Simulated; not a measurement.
# Geometry relaxation, with input and output: C4H14N2Si (charge +1) (part 1 of 2)

The run: geometry relaxation of C4H14N2Si, charge +1, multiplicity 2. Method and program: PBE0/def2-SVP, UKS.

The geometry comes from this level: PBE0-D4/def2-TZVP. Figures and captions count atoms from 1; the log counts them from 0 in places.

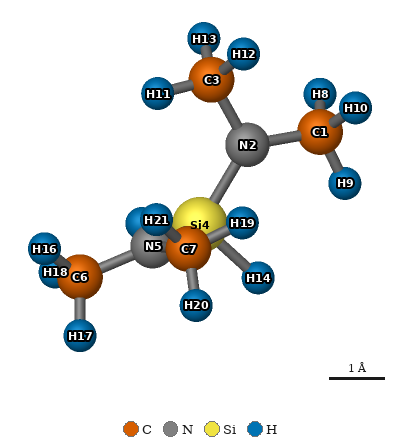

*The input geometry (ball-and-stick view, seen at an oblique angle; atoms are numbered from 1 in the order of the input).*

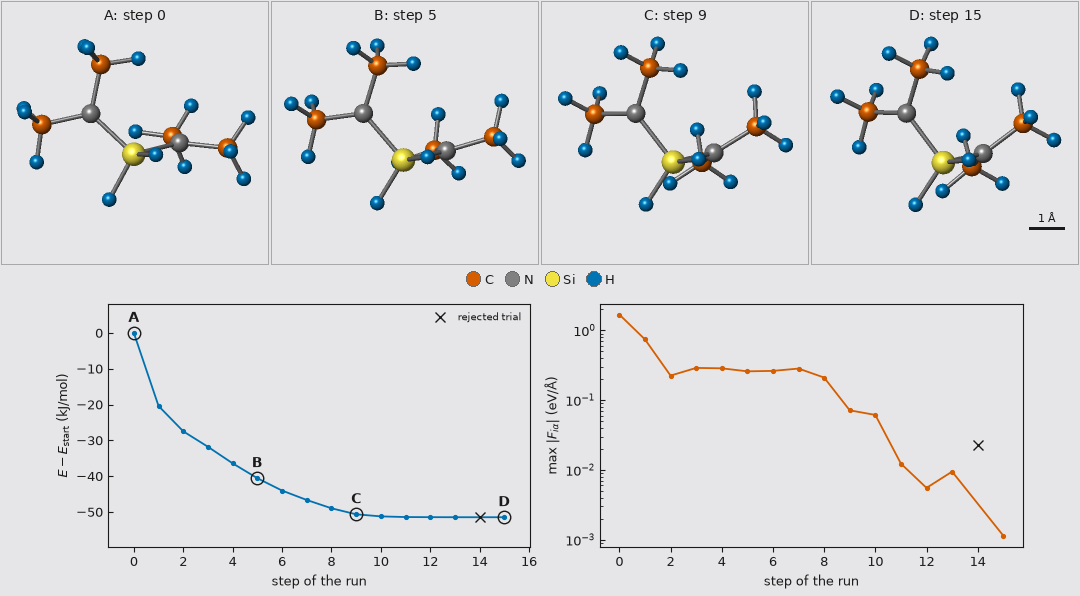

*Frames of the relaxation (ball-and-stick view, seen at a tilt) above the curves, on which the letters mark them (the first geometry is step 0 here and step 1 in the log).*

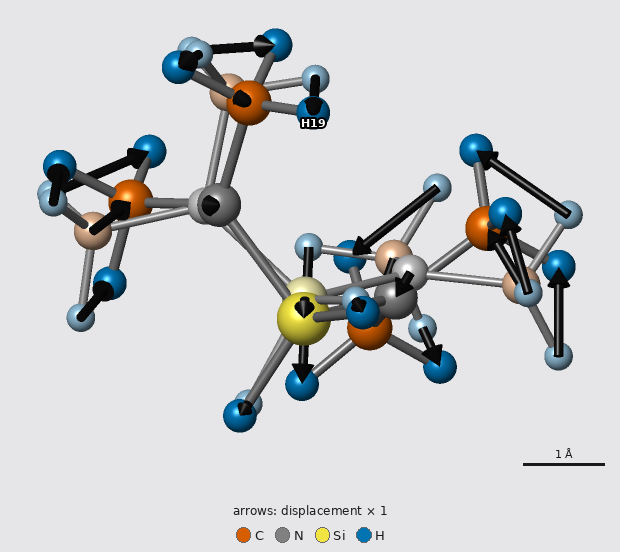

*Start (faint) and end (solid) with the displacements as black arrows, at true length (ball-and-stick view, seen at a tilt). The two geometries are laid on each other by the best rigid fit.*

The largest moves after the best rigid fit, 1.72 Å, are those of H11 and H19. Largest moves by element: H 1.72 Å, C 0.91 Å, N 0.36 Å, Si 0.32 Å. Distances before and after: N2–Si4 1.714 → 1.770 Å, Si4–H14 1.494 → 1.478 Å, C1–H10 1.099 → 1.106 Å, C1–H9 1.092 → 1.098 Å. Among the angles that change: H14–Si4–H15 108.6° → 118.8°, N2–Si4–H15 116.2° → 108.6°, N2–Si4–N5 109.5° → 102.3°. Over 15 geometry steps the energy falls by 51.5 kJ/mol. Largest force component: 1.7 eV/Å at the start, 0.0011 eV/Å at the end. The line search rejected the trial step at point 14 (counted from 0) and went back. (Atoms are counted from 1 in the order of the input.)

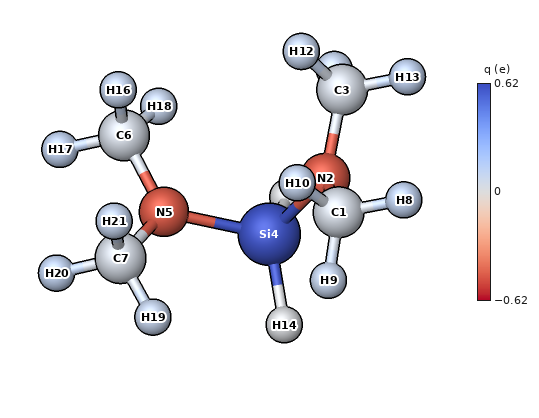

*Mulliken charges, as the colour of each atom (ball-and-stick view, seen at a tilt; atoms are numbered from 1 in the order of the input; Mulliken charges depend strongly on the basis).*

By element: C +0.04, N −0.47, Si +0.59 and H +0.01 to +0.11 e.

These pictures come from the run below.

Input:
```yaml
crystal:
  periodic: [false, false, false]
  atoms:
    - symbol: C
      position_ang: [1.061960, -1.916750, -1.628160]
    - symbol: "N"
      position_ang: [0.400570, -0.742520, -1.123120]
    - symbol: C
      position_ang: [0.601640, 0.434280, -1.930070]
    - symbol: Si
      position_ang: [-0.781910, -0.779030, 0.116660]
    - symbol: "N"
      position_ang: [-0.570940, 0.572760, 1.148560]
    - symbol: C
      position_ang: [-1.662270, 1.318740, 1.717630]
    - symbol: C
      position_ang: [0.710850, 0.873280, 1.734350]
    - symbol: H
      position_ang: [0.700660, -2.201840, -2.627050]
    - symbol: H
      position_ang: [0.897470, -2.763070, -0.958680]
    - symbol: H
      position_ang: [2.145370, -1.753060, -1.707170]
    - symbol: H
      position_ang: [0.107140, 1.294450, -1.473900]
    - symbol: H
      position_ang: [1.670160, 0.672350, -2.018730]
    - symbol: H
      position_ang: [0.205720, 0.311870, -2.948790]
    - symbol: H
      position_ang: [-0.587450, -2.122430, 0.740340]
    - symbol: H
      position_ang: [-2.204240, -0.658920, -0.323860]
    - symbol: H
      position_ang: [-1.496600, 2.399410, 1.610240]
    - symbol: H
      position_ang: [-1.793680, 1.113080, 2.790020]
    - symbol: H
      position_ang: [-2.597140, 1.069760, 1.212130]
    - symbol: H
      position_ang: [1.497590, 0.304170, 1.234690]
    - symbol: H
      position_ang: [0.743470, 0.633920, 2.807280]
    - symbol: H
      position_ang: [0.951650, 1.939540, 1.627610]
basis:
  gaussian: {orbitals: def2-SVP}
total_charge: 1
magnetization: {spin_polarized: true, initial_magnetization: 1}
hamiltonian: {xc: pbe0}
relax: {}
```

Launch command:
```bash
dft run input.yaml --threads 8 --pin off --max-ram 17400MiB --events-out events.jsonl --progress --plain --runs-dir runs
```

Log:
```
The last accepted step is kept in runs//last_step.txt (removed where the run ends without a failure and the disk answers)
Functional definition: PBE0
  name "PBE0"
  parameter a = 0.25
  parameter kappa = 0.804
  parameter beta = 0.06672455060314922
  exchange = (1 - a)*pbe_x(kappa = kappa, mu = beta*pi^2/3) + a*exact_x
  correlation = pbe_c(beta = beta)
1927 factors; integrals over basis functions are off by at most 5.3e-4 eV
mean field evaluation 1: about -15189.3870 eV, gradient 5.9e1 eV
mean field evaluation 2: about -15169.7609 eV, gradient 8.7e1 eV
mean field evaluation 4: about -15206.7099 eV, gradient 6.0e0 eV
mean field evaluation 8: about -15206.9103 eV, gradient 6.3e-1 eV
mean field evaluation 16: about -15206.9131 eV, gradient 2.3e-4 eV
mean field -15206.91308051 eV, -558.8437480929 hartree, gradient 3.1e-5 eV, S^2 0.757669; 2 other end points of the search recorded, 0 dependent functions left out
the calculation of the forces begins
reference -15206.91311723 eV, -558.8437494424 hartree; 33, 32 occupied and 139, 140 virtual orbitals, 1927 factors
relax step   1: F+E_penalty+E_count = -15206.91308051 eV  Δ(F+E_penalty+E_count) = +0.000e0 eV  max|allowed force component| = 1.684e0 eV/Å  Δτ_max = 0.0000 Å  (56 SCF iters, accepted)
these checks for a lower state are left out or cut short: starts, cluster_reference, orbital_swaps, neighbouring_geometries, increment
1927 factors; integrals over basis functions are off by at most 5.2e-4 eV
mean field evaluation 32: about -15207.1234 eV, gradient 2.3e-1 eV
mean field -15207.12440203 eV, -558.8515140154 hartree, gradient 1.2e-5 eV, S^2 0.758654; 0 other end points of the search recorded, 0 dependent functions left out
[... from here on the field's lines of each further geometry are left out, up to the last ...]
relax step   2: F+E_penalty+E_count = -15207.12440203 eV  Δ(F+E_penalty+E_count) = -2.113e-1 eV  max|allowed force component| = 7.423e-1 eV/Å  Δτ_max = 0.1355 Å  (33 SCF iters, accepted)
relax step   3: F+E_penalty+E_count = -15207.19768777 eV  Δ(F+E_penalty+E_count) = -7.329e-2 eV  max|allowed force component| = 2.249e-1 eV/Å  Δτ_max = 0.1956 Å  (35 SCF iters, accepted)
relax step   4: F+E_penalty+E_count = -15207.24252016 eV  Δ(F+E_penalty+E_count) = -4.483e-2 eV  max|allowed force component| = 2.897e-1 eV/Å  Δτ_max = 0.1939 Å  (34 SCF iters, accepted)
relax step   5: F+E_penalty+E_count = -15207.29037066 eV  Δ(F+E_penalty+E_count) = -4.785e-2 eV  max|allowed force component| = 2.860e-1 eV/Å  Δτ_max = 0.1943 Å  (34 SCF iters, accepted)
relax step   6: F+E_penalty+E_count = -15207.33343175 eV  Δ(F+E_penalty+E_count) = -4.306e-2 eV  max|allowed force component| = 2.588e-1 eV/Å  Δτ_max = 0.1944 Å  (34 SCF iters, accepted)
relax step   7: F+E_penalty+E_count = -15207.36918470 eV  Δ(F+E_penalty+E_count) = -3.575e-2 eV  max|allowed force component| = 2.626e-1 eV/Å  Δτ_max = 0.1951 Å  (34 SCF iters, accepted)
relax step   8: F+E_penalty+E_count = -15207.39643482 eV  Δ(F+E_penalty+E_count) = -2.725e-2 eV  max|allowed force component| = 2.836e-1 eV/Å  Δτ_max = 0.1950 Å  (33 SCF iters, accepted)
relax step   9: F+E_penalty+E_count = -15207.42045809 eV  Δ(F+E_penalty+E_count) = -2.402e-2 eV  max|allowed force component| = 2.108e-1 eV/Å  Δτ_max = 0.1206 Å  (33 SCF iters, accepted)
relax step  10: F+E_penalty+E_count = -15207.43787431 eV  Δ(F+E_penalty+E_count) = -1.742e-2 eV  max|allowed force component| = 7.155e-2 eV/Å  Δτ_max = 0.1174 Å  (33 SCF iters, accepted)
relax step  11: F+E_penalty+E_count = -15207.44391948 eV  Δ(F+E_penalty+E_count) = -6.045e-3 eV  max|allowed force component| = 6.144e-2 eV/Å  Δτ_max = 0.1218 Å  (32 SCF iters, accepted)
relax step  12: F+E_penalty+E_count = -15207.44584561 eV  Δ(F+E_penalty+E_count) = -1.926e-3 eV  max|allowed force component| = 1.234e-2 eV/Å  Δτ_max = 0.0638 Å  (30 SCF iters, accepted)
relax step  13: F+E_penalty+E_count = -15207.44618686 eV  Δ(F+E_penalty+E_count) = -3.412e-4 eV  max|allowed force component| = 5.540e-3 eV/Å  Δτ_max = 0.0315 Å  (31 SCF iters, accepted)
relax step  14: F+E_penalty+E_count = -15207.44634311 eV  Δ(F+E_penalty+E_count) = -1.563e-4 eV  max|allowed force component| = 9.476e-3 eV/Å  Δτ_max = 0.0251 Å  (31 SCF iters, accepted)
relax step  15: F+E_penalty+E_count = -15207.44633609 eV  Δ(F+E_penalty+E_count) = +7.025e-6 eV  max|allowed force component| = 2.280e-2 eV/Å  Δτ_max = 0.0171 Å  (29 SCF iters, rejected (line search))
the calculation of the forces begins
reference -15207.44642950 eV, -558.8633483067 hartree; 33, 32 occupied and 139, 140 virtual orbitals, 1927 factors
relax step  16: F+E_penalty+E_count = -15207.44639400 eV  Δ(F+E_penalty+E_count) = -5.089e-5 eV  max|allowed force component| = 1.146e-3 eV/Å  Δτ_max = 0.0083 Å  (28 SCF iters, accepted)
1927 factors; integrals over basis functions are off by at most 5.2e-4 eV
mean field evaluation 128: about -15207.4464 eV, gradient 1.9e-5 eV
mean field -15207.44639400 eV, -558.8633470020 hartree, gradient 1.9e-5 eV, S^2 0.760809; 1 other end points of the search recorded, 0 dependent functions left out
the calculation of the forces begins
reference -15207.44642950 eV, -558.8633483067 hartree; 33, 32 occupied and 139, 140 virtual orbitals, 1927 factors
Total energy: -15207.44642950 eV, -558.8633483067 hartree
Atom 0 at     1.391322    -1.192514    -1.299499 Å, force    -0.000004    -0.000161     0.000329 eV/Å
Atom 1 at     0.043614    -0.678260    -1.239903 Å, force     0.000460    -0.001045     0.000631 eV/Å
Atom 2 at    -0.280112     0.347342    -2.202992 Å, force    -0.000979    -0.000405     0.000263 eV/Å
Atom 3 at    -1.004370    -1.000591     0.149817 Å, force    -0.000079    -0.000094     0.000023 eV/Å
Atom 4 at    -0.487479     0.236060     1.306107 Å, force    -0.001146     0.000347    -0.000508 eV/Å
Atom 5 at    -0.997088     1.585261     1.240691 Å, force    -0.000197    -0.000046    -0.000303 eV/Å
Atom 6 at     0.671763     0.042832     2.144569 Å, force    -0.000433    -0.000995    -0.000063 eV/Å
Atom 7 at     1.592435    -1.578943    -2.314100 Å, force    -0.000063    -0.000001     0.000616 eV/Å
Atom 8 at     1.535007    -2.011721    -0.582289 Å, force     0.000229     0.000517    -0.000316 eV/Å
Atom 9 at     2.138648    -0.402124    -1.100036 Å, force    -0.000460    -0.000803    -0.000551 eV/Å
Atom 10 at    -1.336447     0.639125    -2.131396 Å, force     0.000679     0.000175    -0.000535 eV/Å
Atom 11 at     0.352659     1.244625    -2.071434 Å, force    -0.000059     0.000839    -0.000357 eV/Å
Atom 12 at    -0.092818    -0.033926    -3.222214 Å, force     0.000354     0.001015    -0.000174 eV/Å
Atom 13 at    -0.664773    -2.330854     0.698435 Å, force    -0.000213     0.000019     0.000057 eV/Å
Atom 14 at    -2.403654    -0.726028    -0.240731 Å, force     0.000014    -0.000215    -0.000025 eV/Å
Atom 15 at    -0.250438     2.283230     0.818376 Å, force    -0.000713    -0.000354     0.000726 eV/Å
Atom 16 at    -1.230480     1.939529     2.260108 Å, force    -0.000092    -0.000150    -0.000594 eV/Å
Atom 17 at    -1.914496     1.633657     0.638895 Å, force     0.000558     0.000269     0.000198 eV/Å
Atom 18 at     0.957447    -1.016702     2.187930 Å, force     0.000245     0.000746     0.000391 eV/Å
Atom 19 at     0.444258     0.384043     3.169789 Å, force     0.001019     0.000361    -0.000036 eV/Å
Atom 20 at     1.535024     0.635947     1.789857 Å, force     0.000881    -0.000018     0.000229 eV/Å
Dipole moment:     0.136830     0.136316    -0.020409 e Å
```

Trajectory as extended XYZ (Å, eV, eV/Å), 16 frames, from step=1 to step=16:
```
21
Properties=species:S:1:pos:R:3:forces:R:3 step=1 energy=-15206.91308
C     1.0620   -1.9167   -1.6282    0.1604  -0.2433   0.5197
N     0.4006   -0.7425   -1.1231    0.3598   0.1778  -1.6840
C     0.6016    0.4343   -1.9301   -0.0178   0.3310   0.2708
Si   -0.7819   -0.7790    0.1167   -1.3341  -1.3289   0.1991
N    -0.5709    0.5728    1.1486    0.4225   0.6016   1.5672
C    -1.6623    1.3187    1.7176   -0.3183   0.0856  -0.4961
C     0.7108    0.8733    1.7344    0.2874  -0.0623  -0.3108
H     0.7007   -2.2018   -2.6271   -0.1460   0.1584  -0.2246
H     0.8975   -2.7631   -0.9587   -0.0034  -0.2130   0.1127
H     2.1454   -1.7531   -1.7072    0.1824   0.0494  -0.0442
H     0.1071    1.2945   -1.4739   -0.1016   0.2257   0.0429
H     1.6702    0.6724   -2.0187    0.1915   0.0302  -0.0248
H     0.2057    0.3119   -2.9488   -0.0364  -0.2176  -0.1765
H    -0.5875   -2.1224    0.7403    0.1023   0.2158   0.2681
H    -2.2042   -0.6589   -0.3239    0.1729   0.0584  -0.3092
H    -1.4966    2.3994    1.6102    0.0540   0.1860   0.0089
H    -1.7937    1.1131    2.7900    0.1909  -0.1136   0.2180
H    -2.5971    1.0698    1.2121   -0.2275  -0.0168  -0.0784
H     1.4976    0.3042    1.2347    0.2177  -0.1102  -0.0603
H     0.7435    0.6339    2.8073   -0.1888  -0.0066   0.2100
H     0.9516    1.9395    1.6276    0.0321   0.1924  -0.0085
21
Properties=species:S:1:pos:R:3:forces:R:3 step=2 energy=-15207.12440
C     1.0856   -1.8956   -1.6105    0.1186   0.0572   0.1377
N     0.3296   -0.7435   -1.1705    0.3586   0.0073  -0.7423
C     0.5362    0.4601   -1.9429   -0.0577   0.0475  -0.0141
Si   -0.8261   -0.8231    0.1232   -0.7011  -0.6984   0.1047
N    -0.5643    0.5096    1.2056    0.1145   0.4639   0.6716
C    -1.6441    1.3392    1.6937    0.0354   0.0961  -0.1607
C     0.7388    0.8101    1.7527    0.0495  -0.0557   0.0154
H     0.7715   -2.1899   -2.6291   -0.0110   0.0559  -0.0274
H     0.9379   -2.7510   -0.9403   -0.0319  -0.0140   0.0146
H     2.1660   -1.6692   -1.6557   -0.0213   0.0028  -0.0031
H    -0.0202    1.3076   -1.5184   -0.0269  -0.0414  -0.0353
H     1.6067    0.7322   -1.9713   -0.0195  -0.0019   0.0212
H     0.2111    0.3041   -2.9899    0.0397  -0.0154   0.0463
H    -0.5820   -2.1271    0.8087    0.0182   0.1492  -0.0231
H    -2.2191   -0.6636   -0.3909    0.1508   0.0192  -0.0021
H    -1.4215    2.4110    1.5445    0.0034  -0.0207   0.0058
H    -1.7821    1.1832    2.7798    0.0594  -0.0077   0.0203
H    -2.5882    1.1068    1.1864   -0.0159  -0.0335  -0.0075
H     1.5181    0.1846    1.2951   -0.0354  -0.0208   0.0446
H     0.7419    0.6454    2.8478   -0.0223   0.0327  -0.0489
H     1.0043    1.8689    1.5818   -0.0049  -0.0224  -0.0176
21
Properties=species:S:1:pos:R:3:forces:R:3 step=3 energy=-15207.19769
C     1.1266   -1.8579   -1.5983   -0.0145   0.1976  -0.0316
N     0.2771   -0.7450   -1.2142    0.1681  -0.1696  -0.0620
C     0.4555    0.4690   -1.9766   -0.0262   0.0633  -0.0760
Si   -0.8634   -0.8602    0.1288   -0.0247  -0.0245   0.0037
N    -0.5590    0.4641    1.2563   -0.1598   0.1779   0.0607
C    -1.6089    1.3774    1.6702    0.2001  -0.0126   0.0039
C     0.7532    0.7351    1.7963    0.0740  -0.0157   0.0688
H     0.8751   -2.1640   -2.6351    0.0569   0.0384   0.1073
H     0.9807   -2.7195   -0.9331   -0.0014   0.0323  -0.0265
H     2.1981   -1.5744   -1.5928   -0.1323  -0.0180   0.0196
H    -0.1954    1.2796   -1.6007    0.1081  -0.1894  -0.1218
H     1.5115    0.8125   -1.9263   -0.2246  -0.0288  -0.0079
H     0.2228    0.2759   -3.0471    0.0592   0.0782   0.2093
H    -0.5856   -2.1474    0.8159    0.0070   0.0102  -0.0804
H    -2.2402   -0.6678   -0.3944    0.0220   0.0186   0.0761
H    -1.3372    2.4320    1.4643   -0.0197  -0.1334   0.0031
H    -1.7563    1.2862    2.7665    0.0217   0.0398  -0.1190
H    -2.5585    1.1476    1.1685    0.0359   0.0020   0.0213
H     1.5039    0.0239    1.4056   -0.1700   0.1276   0.1310
H     0.7224    0.6658    2.9061    0.0459   0.0265  -0.2249
H     1.0777    1.7669    1.5400   -0.0257  -0.2204   0.0453
21
Properties=species:S:1:pos:R:3:forces:R:3 step=4 energy=-15207.24252
C     1.1688   -1.8068   -1.5702   -0.0245   0.2431  -0.0749
N     0.2403   -0.7436   -1.2253    0.1228  -0.1838   0.0405
C     0.3671    0.4728   -1.9942   -0.0063   0.1365  -0.0846
Si   -0.8895   -0.8862    0.1327    0.0961   0.0957  -0.0143
N    -0.5557    0.4294    1.2724   -0.1886   0.1181  -0.0307
C    -1.5629    1.4142    1.6289    0.2516  -0.0167   0.0410
C     0.7601    0.6502    1.8261    0.1475   0.0042   0.0635
H     0.9839   -2.1209   -2.6195    0.0522   0.0578   0.1466
H     1.0370   -2.6793   -0.9164    0.0027   0.0397  -0.0153
H     2.2229   -1.4640   -1.5134   -0.1672  -0.0432   0.0100
H    -0.3700    1.2353   -1.6725    0.1858  -0.2472  -0.1141
H     1.3897    0.9036   -1.8900   -0.2897  -0.0885  -0.0302
H     0.2127    0.2491   -3.0732    0.0425   0.0884   0.2365
H    -0.5917   -2.1807    0.7925   -0.0070  -0.0025  -0.0585
H    -2.2696   -0.6699   -0.3656    0.0063   0.0017   0.0586
H    -1.2400    2.4432    1.3667   -0.0430  -0.1661   0.0214
H    -1.7168    1.3909    2.7288    0.0351   0.0292  -0.1596
H    -2.5216    1.2003    1.1379    0.0415   0.0043   0.0087
H     1.4720   -0.1375    1.5082   -0.2289   0.2042   0.1205
H     0.6998    0.6601    2.9371    0.0521   0.0058  -0.2505
H     1.1634    1.6398    1.5092   -0.0809  -0.2807   0.0855
```

Run time: the run behind this (21 atoms in its input) took 59 s of wall time on 8 threads of Arm Neoverse V2. The host was shared, so the time is rough. The program was a development build.
